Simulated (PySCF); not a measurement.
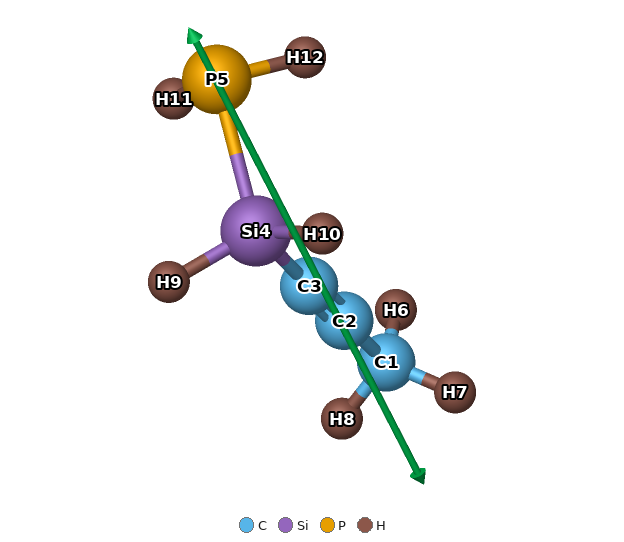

The double arrow shows the direction of the transition dipole to excited singlet state 2 (its length means nothing). Computed geometry: PBE0-D3(BJ)/def2-SVP optimisation. No frequency run is at hand to confirm it as a minimum. Method: TDDFT PBE0/aug-cc-pVDZ, vertical, gas phase, core orbitals frozen in the response (PySCF 2.14.0).

> How is the transition polarised?

Close to the long direction C1···P5.

> Where does the transition lie, and how strong is it?

5.81 eV (213 nm), oscillator strength 0.14, mainly HOMO → LUMO (weight 0.71); transition dipole 2.53 D.

Cost: the TDDFT PBE0/aug-cc-pVDZ run behind this (12 atoms in its input) took 22 s of wall time on one thread of Arm Neoverse V1, with a peak memory of 0.77 GiB. The host was shared with other jobs, which can slow a run.
